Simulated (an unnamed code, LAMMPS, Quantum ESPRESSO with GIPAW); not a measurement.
# 17O and 39K NMR of a model of germanate glass

Wanted: shieldings and quadrupolar couplings for each kind of site. The system is a germanate glass of 24 atoms, Ge7K2O15.

## 1. A classical quench

A glass has no crystal structure to start from, so one is made by melting and cooling.

7 GeO2 and 1 K2O are placed at random in a cube, melted at 3500 K and cooled at 20 K/ps under a pair potential with partial charges, then annealed from 600 K and put through a short minimisation. The parameters are a working set for making starting structures, not a validated force field for this composition.

Input file glass.data:

```
glass

24 atoms
3 atom types

0 7.2685 xlo xhi
0 7.2685 ylo yhi
0 7.2685 zlo zhi

Masses

1 72.630 # Ge
2 39.098 # K
3 15.999 # O

Atoms # charge

1 1 2.4000 4.8580 1.6186 6.7845
2 1 2.4000 3.8008 2.7921 4.9762
3 1 2.4000 1.4045 0.8369 5.5658
4 1 2.4000 2.2140 6.1215 0.5972
5 1 2.4000 5.2953 4.4204 1.9247
6 1 2.4000 6.6385 2.7322 5.7042
7 1 2.4000 2.7470 6.6407 6.2492
8 2 0.6000 6.4952 6.3430 7.0967
9 2 0.6000 4.8857 4.5295 6.4884
10 3 -1.2000 2.2023 3.1102 1.4114
11 3 -1.2000 5.9266 4.6426 3.8978
12 3 -1.2000 0.6763 3.8162 0.1996
13 3 -1.2000 1.2418 0.2160 2.7294
14 3 -1.2000 5.7218 6.9186 3.6612
15 3 -1.2000 5.9534 1.1780 5.0912
16 3 -1.2000 3.0486 1.9555 6.8448
17 3 -1.2000 0.7613 4.6192 4.0200
18 3 -1.2000 3.3484 4.4797 3.7327
19 3 -1.2000 4.7319 6.3599 2.1092
20 3 -1.2000 2.9433 0.8568 1.2685
21 3 -1.2000 6.8149 4.6172 6.2948
22 3 -1.2000 0.2480 2.0197 3.5650
23 3 -1.2000 4.7433 6.6066 0.3511
24 3 -1.2000 4.6023 6.4763 5.1498
```

Input file in.glass:

```
units metal
atom_style charge
boundary p p p
read_data glass.data
pair_style hybrid/overlay coul/dsf 0.25 8.0 pedone 5.5
pair_coeff * * coul/dsf
pair_coeff 1 1 pedone 0 1 1 20 # Ge-Ge
pair_coeff 1 2 pedone 0 1 1 20 # Ge-K
pair_coeff 1 3 pedone 0.158118 2.29423 2.261313 5 # Ge-O
pair_coeff 2 2 pedone 0 1 1 20 # K-K
pair_coeff 2 3 pedone 0.011612 2.062605 3.305308 5 # K-O
pair_coeff 3 3 pedone 0.042395 1.379316 3.618701 22 # O-O
neigh_modify every 1 delay 0 check yes one 4000
minimize 1e-6 1e-6 300 3000
reset_timestep 0
timestep 0.001
velocity all create 3500 282 mom yes rot yes
thermo_style custom step temp pe press vol density
thermo 5000
fix 1 all nvt temp 3500 3500 0.1
run 20000
unfix 1
timestep 0.002
thermo 6666
dump 1 all custom 16000 quench.dump id type xs ys zs
dump_modify 1 sort id
fix 2 all nvt temp 3500 300 0.1
run 80000
unfix 2
undump 1
thermo 2500
fix 3 all npt temp 600 300 0.1 iso 1.0 1.0 1.0
run 15000
unfix 3
fix 4 all box/relax iso 0.0
minimize 1e-10 1e-8 2000 20000
write_dump all custom final.dump id type xs ys zs modify sort id
```

Launch:

```console
> lmp -in in.glass -log none -nocite
```

Numbers of over 12 decimals in the logs are rounded to 6 here.

Output:

```text
LAMMPS
  orthogonal box = (0 0 0) to (7.2685 7.2685 7.2685)
  24 atoms
   Step          Temp          E_pair         E_mol          TotEng         Press
         0   0             -123.01597      0             -123.01597      326537.44
        90   0             -356.04817      0             -356.04817      15289.741
Minimization stats:
  Stopping criterion = linesearch alpha is zero
  Energy initial, next-to-last, final =
     -123.015971478178  -356.048169106884  -356.048169106884
   Step          Temp          PotEng         Press          Volume        Density
         0   3500          -356.04817      44232.853      384.00279      3.5744181
      5000   3298.3646     -345.84955      5633.2844      384.00279      3.5744181
     10000   3604.555      -345.11712      38679.406      384.00279      3.5744181
     15000   4082.412      -348.63453     -9515.9738      384.00279      3.5744181
     20000   3670.3315     -348.90626      68434.787      384.00279      3.5744181
   Step          Temp          PotEng         Press          Volume        Density
     20000   3670.3315     -348.90626      68434.787      384.00279      3.5744181
     26664   3199.5404     -349.08262      78796.749      384.00279      3.5744181
     33330   2836.361      -349.29317     -10876.509      384.00279      3.5744181
     39996   2784.7715     -351.07671     -20852.589      384.00279      3.5744181
     46662   2639.7312     -347.29578      33642.687      384.00279      3.5744181
     53328   1878.2365     -350.73806      4085.8249      384.00279      3.5744181
     59994   2667.8703     -351.01206      38696.613      384.00279      3.5744181
     66660   1613.8863     -350.22744      70723.753      384.00279      3.5744181
     73326   1757.6884     -351.8217       9272.8385      384.00279      3.5744181
     79992   1428.2621     -354.27488      32324.73       384.00279      3.5744181
     86658   1247.998      -353.93716     -1347.6389      384.00279      3.5744181
     93324   530.78795     -355.39818      27448.527      384.00279      3.5744181
     99990   316.07573     -356.15441      41049.305      384.00279      3.5744181
    100000   321.99253     -356.12778      48909.353      384.00279      3.5744181
   Step          Temp          PotEng         Press          Volume        Density
    100000   321.99253     -356.12778      48909.353      384.00279      3.5744181
    102500   420.99959     -355.79018     -28977.63       420.62216      3.2632292
    105000   591.34417     -355.71794      5548.8421      403.31033      3.4033012
    107500   586.32446     -355.45307      7868.1987      415.33359      3.3047809
    110000   334.2708      -355.98749     -1291.6665      415.4854       3.3035734
    112500   392.38608     -356.36905      3264.8316      417.05131      3.2911695
    115000   300.48044     -356.2834       8121.6281      422.78318      3.2465495
WARNING: Energy due to 1 extra global DOFs will be included in minimizer energies
   Step          Temp          PotEng         Press          Volume        Density
    115000   300.48044     -356.2834       8121.6281      422.78318      3.2465495
    115007   300.48044     -356.28492      7754.4439      422.89864      3.2456631
Minimization stats:
  Stopping criterion = energy tolerance
  Energy initial, next-to-last, final =
      -356.28340331188  -356.284920455896  -356.284920468905
```

## 2. Relaxing the model

NMR parameters follow bond lengths and angles closely, so the start is relaxed by DFT first. Cell and atoms are free.

This step: DFT, PBEsol, plane waves, PAW, scalar-relativistic, relaxation; PAW set soft_1 (unnamed code).

Input file input.yaml:

```yaml
crystal:
  lattice:
    - [7.5060611434, 0.0, 0.0]
    - [0.0, 7.5060611434, 0.0]
    - [0.0, 0.0, 7.5060611434]
  atoms:
    - { symbol: Ge, position: [0.27881, 0.45246, 0.957013] }
    - { symbol: Ge, position: [0.567626, 0.539852, 0.29185] }
    - { symbol: Ge, position: [0.931076, 0.061695, 0.601128] }
    - { symbol: Ge, position: [0.868526, 0.266711, 0.086205] }
    - { symbol: Ge, position: [0.635955, 0.374158, 0.700187] }
    - { symbol: Ge, position: [0.941971, 0.70089, 0.854915] }
    - { symbol: Ge, position: [0.821032, 0.850367, 0.249806] }
    - { symbol: K, position: [0.12654, 0.531221, 0.483464] }
    - { symbol: K, position: [0.388029, 0.098339, 0.43626] }
    - { symbol: O, position: [0.743165, 0.41733, 0.226518] }
    - { symbol: O, position: [0.796688, 0.570531, 0.730493] }
    - { symbol: O, position: [0.400338, 0.5033, 0.13899] }
    - { symbol: O, position: [0.897035, 0.71854, 0.080994] }
    - { symbol: O, position: [0.934732, 0.926156, 0.787635] }
    - { symbol: O, position: [0.156148, 0.628346, 0.859134] }
    - { symbol: O, position: [0.821596, 0.064477, 0.176482] }
    - { symbol: O, position: [0.43803, 0.369879, 0.81513] }
    - { symbol: O, position: [0.722636, 0.166427, 0.573702] }
    - { symbol: O, position: [0.087308, 0.325715, 0.051926] }
    - { symbol: O, position: [0.538903, 0.463769, 0.50203] }
    - { symbol: O, position: [0.626407, 0.752928, 0.29266] }
    - { symbol: O, position: [0.771525, 0.284623, 0.881055] }
    - { symbol: O, position: [0.948676, 0.888046, 0.434901] }
    - { symbol: O, position: [0.099985, 0.202345, 0.575993] }
  symmetry: { detect: false }
kpoints:
  mp_grid: { grid: [2, 2, 2] }
scf:
  occupations: { method: fermi_dirac, width: 0.05 }
hamiltonian:
  xc: pbesol
  pseudopotentials: { kind: paw, paw: { folder: soft_1 }, xc_functional: pbe }
output:
  forces: true
  stress: true
relax:
  f_tol: 0.04
  max_steps: 160
  escape_saddle: false
  cell: { stress_tol: 0.4, fix: [] }
```

Launch:

```console
> dft run input.yaml --threads 4 --pin off --max-ram 14336MiB --backend cpu --events-out ev --progress --plain --runs-dir out
```

Output:

```text
Engine: dft, aarch64-unknown-linux-gnu
Pseudopotentials: kind: paw
Pseudopotential: Ge, paw, valence charge 14, recommended cutoff 420 eV (normal), soft_1/Ge.paw
Pseudopotential: K, paw, valence charge 9, recommended cutoff 420 eV (normal), soft_1/K.paw
Pseudopotential: O, paw, valence charge 6, recommended cutoff 420 eV (normal), soft_1/O.paw
Functional definition: PBEsol
  exchange = pbesol_x
  correlation = pbesol_c
Crystal: 24 atoms, lattice volume = 422.899 Å³
Basis set: ecut = 420 eV, 8289 PW (Γ), exchange–correlation on 108×108×108 points (8 copies of the dense FFT grid, shifted against one another)
Bands: 127, of which v1, the nominal top of the filled ones, is band 103 counted from 1 (102 counted from 0)
Symmetry: 1 space group operations
k-points: 8
Non-local potential: Ge, projectors of the file, l = 0: 2, l = 1: 2, l = 2: 3, l = 3: 1
Non-local potential: K, projectors of the file, l = 0: 3, l = 1: 2, l = 2: 2
Non-local potential: O, projectors of the file, l = 0: 2, l = 1: 2, l = 2: 1
PAW form: soft (Blöchl's): semilocal exchange-correlation on the pseudo side does not see the compensation charge
PAW frozen core: Ge, regenerated for the run's functional, and the local potential with it (the file was generated under x = pbe(κ = 0.804, μ = 0.219515), c = pbe(β = 0.066725))
PAW frozen core: K, regenerated for the run's functional, and the local potential with it (the file was generated under x = pbe(κ = 0.804, μ = 0.219515), c = pbe(β = 0.066725))
PAW frozen core: O, regenerated for the run's functional, and the local potential with it (the file was generated under x = pbe(κ = 0.804, μ = 0.219515), c = pbe(β = 0.066725))
PAW one-centre angular grid: Ge, 590 points (default); XC on 64 Gauss nodes
PAW one-centre angular grid: K, 110 points (default); XC on 64 Gauss nodes
PAW one-centre angular grid: O, 110 points (default); XC on 64 Gauss nodes
Initial density: superposition of atomic densities (chi_scale 0.1, normalization cell, long waves kept (reshape's long-wave potential 0.31 eV rms))
Initial wavefunctions: pseudopotential atomic-orbital guess
Functional: x = pbesol(κ = 0.804, μ = 0.123457), c = pbesol(β = 0.046)
SCF iter   1: F=—  HF=-41224.549112 eV  |F-HF|=—  |Δ(HF+E_count)|=         —  Δρ=8.01e-2  dr2=2.15e1  ethr=3.10e-3  ⟨swp⟩=7.5  Hψ=4546  notcnv=0  defer=34
preconditioner: auto → Resta (q_TF=auto, 2.420 Å⁻¹)  ε∞=2.6  [insulator: Δε(μ)=1.987 eV  Ē_g=20.241 eV  σ=0.050 eV  W_gap=1.00  n_scr=92 (ndim 8)  ℏωp=25.7 eV  f_vac=0.215  D(μ)=0.00/eV (n_scr^D=0)  ε∞_Penn≈2.6]
SCF iter   2: F=—  HF=-41218.795715 eV  |F-HF|=—  |Δ(HF+E_count)|=    5.75e0  Δρ=3.75e-2  dr2=4.07e0  ethr=3.10e-3  ⟨swp⟩=3.0  Hψ=2080  notcnv=0  defer=151
SCF iter   3: F=—  HF=-41217.649539 eV  |F-HF|=—  |Δ(HF+E_count)|=    1.15e0  Δρ=1.38e-2  dr2=9.88e-1  ethr=1.98e-3  ⟨swp⟩=3.5  Hψ=1806  notcnv=0  defer=151
SCF iter   4: F=—  HF=-41217.433190 eV  |F-HF|=—  |Δ(HF+E_count)|=   2.16e-1  Δρ=5.19e-3  dr2=1.18e-1  ethr=4.79e-4  ⟨swp⟩=3.2  Hψ=1634  notcnv=0  defer=145
SCF iter   5: F=—  HF=-41217.439635 eV  |F-HF|=—  |Δ(HF+E_count)|=   6.44e-3  Δρ=2.90e-3  dr2=3.56e-2  ethr=5.74e-5  ⟨swp⟩=2.0  Hψ=1639  notcnv=0  defer=145
SCF iter   6: F=—  HF=-41217.447412 eV  |F-HF|=—  |Δ(HF+E_count)|=   7.78e-3  Δρ=8.47e-4  dr2=4.24e-3  ethr=1.73e-5  ⟨swp⟩=2.2  Hψ=1348  notcnv=0  defer=145
SCF iter   7: F=—  HF=-41217.450158 eV  |F-HF|=—  |Δ(HF+E_count)|=   2.75e-3  Δρ=3.26e-4  dr2=7.54e-4  ethr=2.06e-6  ⟨swp⟩=2.0  Hψ=1723  notcnv=0  defer=145
SCF iter   8: F=—  HF=-41217.451173 eV  |F-HF|=—  |Δ(HF+E_count)|=   1.02e-3  Δρ=1.82e-4  dr2=1.64e-4  ethr=3.66e-7  ⟨swp⟩=2.0  Hψ=1347  notcnv=0  defer=145
SCF iter   9: F=—  HF=-41217.451298 eV  |F-HF|=—  |Δ(HF+E_count)|=   1.25e-4  Δρ=8.30e-5  dr2=3.69e-5  ethr=7.96e-8  ⟨swp⟩=2.0  Hψ=1332  notcnv=0  defer=145
[...]
SCF converged after 6 iterations
Free energy (F): -41221.814220 eV
Harris-Foulkes:  -41221.814220 eV  (|F-HF|=1.61e-9)
Internal energy: -41221.814220 eV  (E = F + TS)
E sigma→0 (E₀):  -41221.814220 eV
Fermi energy:    5.334964 eV
--- Per-component energies (eV) ---
  E_band       = -1867.581305
  E_kinetic    = 3685.242877
  E_local      = -29387.645186  (includes V_loc(G=0)·N_el)
  E_nonlocal   = 2412.154512
  E_hartree    = 13204.259279
  E_xc         = -1811.489665
  E_vxc        = -2129.303367  (∫ρ·V_xc dr)
  E_paw        = -17748.575179  (= ΣΔE_a)
  E_vpaw       = -2856.560931  (= ΣTr[D̂ρ^β])
  E_aug_tail   = 0.011608  (compensation charges beyond the density's cutoff)
  E_ewald      = -11582.943120
  E_core_change = 7.170654  (= ΣΔE_core)
  E_smearing   = -0.000000  (= −TS)
  E_closure    = -0.000000  (closes the sum)
  Σ components = -41221.814220   (vs F -41221.814220, Δ=0.00e0)
--- Forces (eV/Å), atoms counted from 1 ---
  atom   1  Ge     0.00394005    -0.00781708     0.00722741
  atom   2  Ge     0.00887074    -0.03274869    -0.00267440
  atom   3  Ge     0.00053265     0.01440446    -0.02738457
  atom   4  Ge     0.00290501     0.01734335    -0.00390329
  atom   5  Ge    -0.01295669     0.00721657    -0.00796877
  atom   6  Ge    -0.00349013    -0.00679156     0.00199444
  atom   7  Ge    -0.01783429     0.00133803     0.00643453
  atom   8  K     -0.00610851    -0.01543521    -0.00538846
  atom   9  K     -0.00879852     0.02746805    -0.00339901
  atom  10  O     -0.01034279    -0.00042689     0.01040948
  atom  11  O     -0.00441782     0.02120679     0.00211696
  atom  12  O     -0.00789636     0.00535444     0.00235156
  atom  13  O      0.01151756     0.00728714     0.00189693
  atom  14  O      0.00231042    -0.01333988     0.01024757
[...]
atom  20  O     -0.00881567     0.00532131    -0.00058273
  atom  21  O      0.01107174    -0.00401210     0.00665902
  atom  22  O     -0.00429510    -0.01172268    -0.00136601
  atom  23  O      0.01186730    -0.00957040    -0.00260092
  atom  24  O      0.01673542    -0.01210245    -0.00116313
  max |Σ_I F_I| component: 1.40e-5 eV/Å
--- Stress (GPa, compression-positive) ---
       -0.267487      -0.003960      -0.034406
       -0.003960      -0.215112      -0.065244
       -0.034406      -0.065244      -0.239433
  P = ⅓ Tr σ = -0.2407 GPa (-2.407 kbar)
--- Relaxed structure (28 steps of the walk, 26 accepted, 1 SCFs on fresh bases) ---
  F+E_penalty+E_count = -41221.81422045 eV   max|allowed force component| = 3.275e-2 eV/Å   (the final SCF, on the basis selected at the relaxed cell)
  cell:  # Å, volume = 359.7503 Å³
    - [7.055511, -0.050263, -0.238232]
    - [-0.050263, 7.205217, -0.433787]
    - [-0.238232, -0.433787, 7.111333]
  atoms:
    - { symbol: Ge, position: [0.243831, 0.384770, 0.913449] }
    - { symbol: Ge, position: [0.555825, 0.531645, 0.285229] }
    - { symbol: Ge, position: [0.942826, 0.100807, 0.655603] }
    - { symbol: Ge, position: [0.865601, 0.250560, 0.082454] }
    - { symbol: Ge, position: [0.636158, 0.377622, 0.681552] }
    - { symbol: Ge, position: [0.939705, 0.704615, 0.858186] }
    - { symbol: Ge, position: [0.818571, 0.878997, 0.261539] }
    - { symbol: K, position: [0.116322, 0.543626, 0.431331] }
    - { symbol: K, position: [0.359237, 0.062408, 0.362230] }
    - { symbol: O, position: [0.778481, 0.429207, 0.244168] }
    - { symbol: O, position: [0.750993, 0.605888, 0.702781] }
    - { symbol: O, position: [0.353463, 0.536835, 0.134364] }
    - { symbol: O, position: [0.931247, 0.713866, 0.105776] }
    - { symbol: O, position: [0.949693, 0.940881, 0.826066] }
    - { symbol: O, position: [0.152899, 0.589450, 0.814387] }
    - { symbol: O, position: [0.731807, 0.057445, 0.133885] }
    - { symbol: O, position: [0.482257, 0.331062, 0.856417] }
    - { symbol: O, position: [0.727398, 0.174533, 0.536956] }
    - { symbol: O, position: [0.118368, 0.264418, 0.098736] }
    - { symbol: O, position: [0.473291, 0.436090, 0.483779] }
    - { symbol: O, position: [0.615430, 0.775607, 0.340269] }
    - { symbol: O, position: [0.839796, 0.301117, 0.849964] }
    - { symbol: O, position: [0.999360, 0.939908, 0.441400] }
    - { symbol: O, position: [0.160179, 0.226749, 0.687950] }
```

Wall time 3.7 min (4 threads of Arm Neoverse V1, shared host); peak memory 1.5 GiB; 15 min of CPU time.

Relaxation path (22 of 29):

```tsv
step	energy less that of the first step (eV)	largest force component (eV/Å)	pressure (GPa)	volume (Å³)
1	0.0000	4.7618	3.46	422.90
2	-1.8874	2.4770	1.87	415.50
4	-3.3840	0.4683	-0.05	394.56
5	-3.5512	0.6847	-0.32	383.79
6	-3.6610	0.4004	-0.19	382.96
8	-3.9105	0.1771	0.28	370.43
9	-3.9299	0.5360	-0.25	373.18
10	-3.9573	0.1824	0.06	370.79
12	-3.9667	0.1108	0.10	370.65
13	-3.9688	0.0487	-0.05	371.38
14	-3.9721	0.0624	-0.03	371.08
16	-4.0371	0.3866	-0.28	367.23
17	-4.1284	0.4140	-0.04	364.62
18	-3.9565	1.5106	1.95	364.49
20	-4.2458	0.0812	0.01	364.36
21	-4.2604	0.1191	0.04	363.11
22	-4.2680	0.2468	-0.16	362.28
24	-4.3202	0.1432	-0.01	358.92
25	-4.3486	0.2245	-0.16	357.26
26	-4.4025	0.2173	0.19	358.39
28	-4.4179	0.0325	0.04	359.75
29*	-4.3625	0.0327	-0.24	359.75
```

Relaxation steps marked * repeat the geometry before them on a plane-wave basis chosen anew for their cell, so energy and pressure can jump there. Other such steps can lie between the rows shown. Relaxation steps 12, 18 were tried and not accepted.

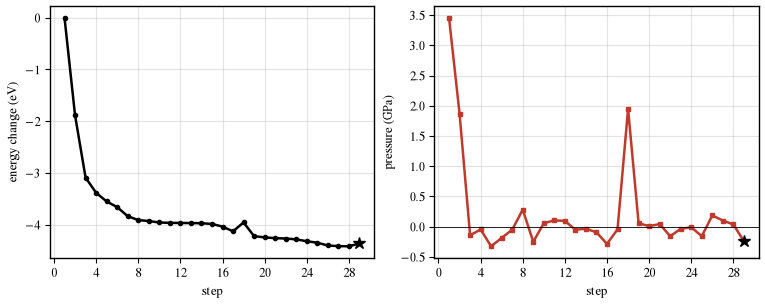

Energy and pressure along the relaxation. Stars mark steps on a basis chosen anew.

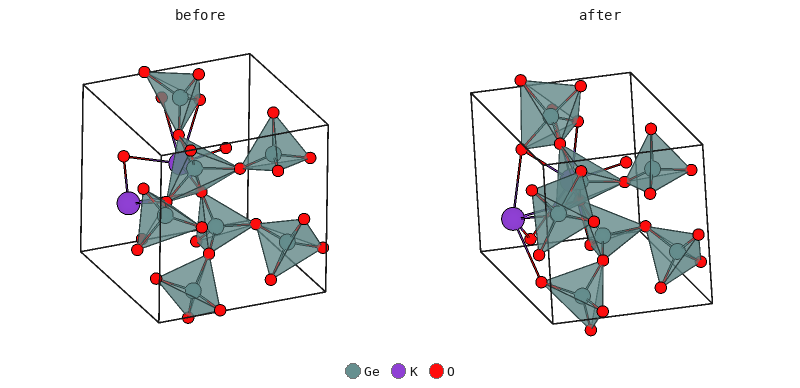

Before and after, at one scale. Bonds to atoms that aren't drawn are left out.

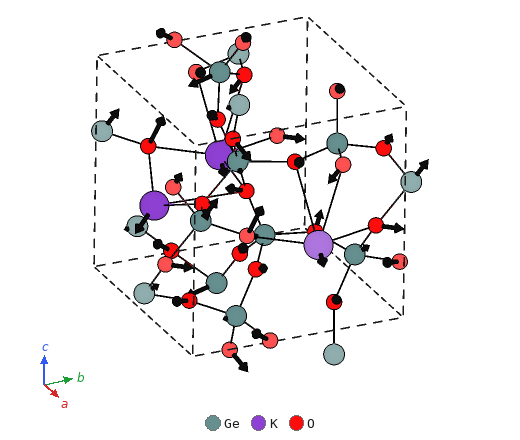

Displacements in the relaxation, exaggerated, measured against the changing cell; the longest in the cell stands for 0.88 Å. Some periodic images of atoms are drawn too.

```tsv
cell as run	before	after	change
a (Å)	7.506	7.060	-5.9 %
b (Å)	7.506	7.218	-3.8 %
c (Å)	7.506	7.129	-5.0 %
α (°)	90.00	96.92	+7.7 %
β (°)	90.00	93.82	+4.2 %
γ (°)	90.00	90.69	+0.8 %
volume (Å³/atom)	17.62	14.99	-14.9 %
```

The atoms that moved most (Å, as changes of fractional coordinates times the final cell):

```tsv
atom	dx	dy	dz	length
O24	0.397	0.124	0.771	0.876
O16	-0.623	-0.028	-0.278	0.683
O19	0.211	-0.464	0.352	0.619
Ge1	-0.233	-0.467	-0.272	0.589
K9	-0.184	-0.225	-0.504	0.582
O22	0.488	0.129	-0.245	0.561
O17	0.304	-0.300	0.300	0.522
O23	0.353	0.368	0.012	0.511
```

Final coordinates:

```xyz
24
Lattice="7.0555 -0.0503 -0.2382 -0.0503 7.2052 -0.4338 -0.2382 -0.4338 7.1113" Properties=species:S:1:pos:R:3 pbc="T T T"
Ge    1.4834    2.3639    6.2708
Ge    3.8270    3.6790    1.6653
Ge    6.4909    0.3946    4.3939
Ge    6.0750    1.7261    0.2715
Ge    4.3071    2.3932    4.5314
Ge    6.3902    4.6574    5.5733
Ge    5.6689    6.1788    1.2836
K     0.6906    3.7240    2.8038
K     2.4452    0.2745    2.4633
O     5.4128    2.9475    1.3647
O     5.1008    4.0230    4.5560
O     2.4349    3.7920    0.6384
O     6.5093    5.0509    0.2207
O     6.4565    6.3732    5.2400
O     0.8551    3.8862    5.4993
O     5.1285    0.3190    0.7528
O     3.1819    1.9896    5.8318
O     4.9955    0.9881    3.5695
O     0.7983    1.8564    0.5592
O     3.2021    2.9085    3.1384
O     4.2221    5.4099    1.9367
O     5.7076    1.7587    5.7137
O     6.8986    6.5305    2.4931
O     0.9549    1.3273    4.7557
```

[end of part 1 of 3]

[Banner, clock, file and message-heading lines were taken out of the pw.x and gipaw.x logs.]

[Logs are printed without paths, hosts, clocks, repeated set-up lines and the standing remarks that a program may print on its own settings, such as how far it seeks lower states.]

[Hosts, paths, dates, database ids (printed as entryN), source tags and the programs' standing remarks are cut or masked in the printed files.]

[Where a shifted k mesh is named, it is that of the shielding runs; field gradients and relaxations by the unnamed code can have run on the unshifted mesh.]

[This study's Quantum ESPRESSO runs used a patched development version (8.0dev).]
